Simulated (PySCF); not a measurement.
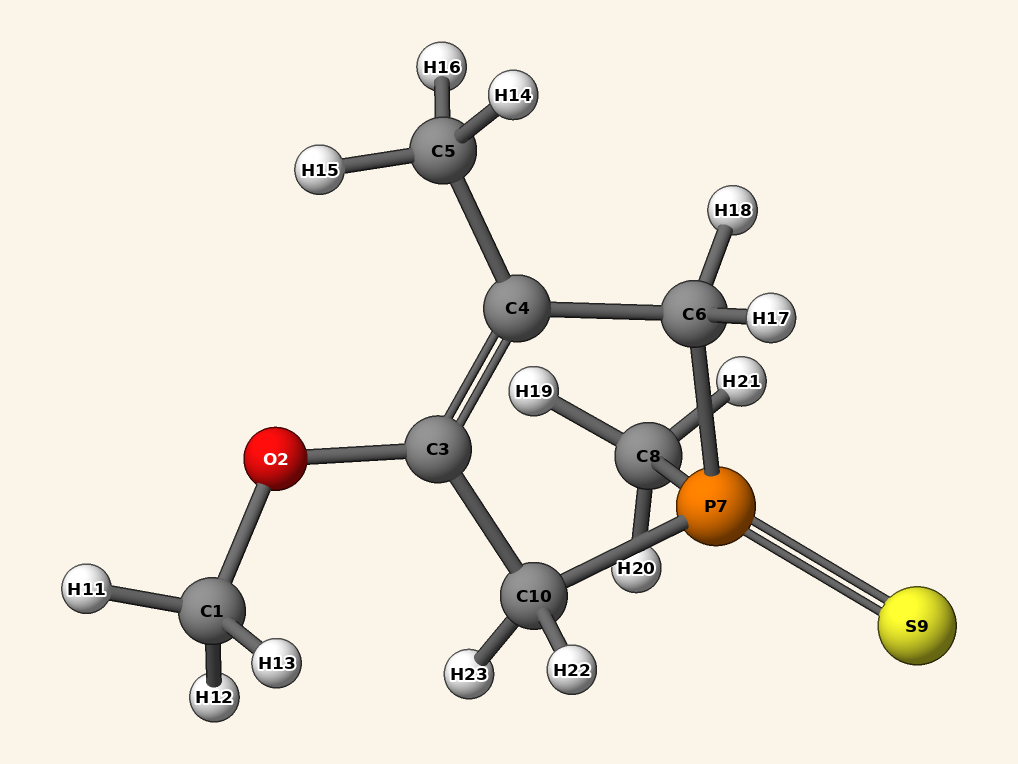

The questions are on isotropic NMR shieldings of the H atoms. The computed structure is the end point of a GFN2-xTB optimisation. No frequency run is at hand to confirm it as a minimum. Level of theory: GIAO PBE0/pcSseg-1 NMR shielding, non-relativistic, gas phase (PySCF 2.14.0).

Question: Which H atom is the most shielded (lowest chemical shift)?

Answer: H16 (30.45 ppm).

Question: Which H atom is the least shielded (highest chemical shift)?

Answer: H11 (27.80 ppm).

Question: How wide is the range of H shifts?

Answer: 2.65 ppm.

List the isotropic NMR shieldings of the H atoms.

```
atom  σ (ppm)
 H11    27.80
 H12    27.92
 H13    28.21
 H14    30.42
 H15    29.14
 H16    30.45
 H17    28.90
 H18    29.49
 H19    29.91
 H20    30.27
 H21    30.25
 H22    28.95
 H23    29.11
```

The geometry is semi-empirical. Around P such bond lengths and angles can be off by a tenth of an ångström or more and by several degrees, and values that hang on the shape move with them.

The PBE0/pcSseg-1 NMR shielding run behind this (23 atoms in its input) took 2.9 min (wall time) on one thread (processor not recorded).
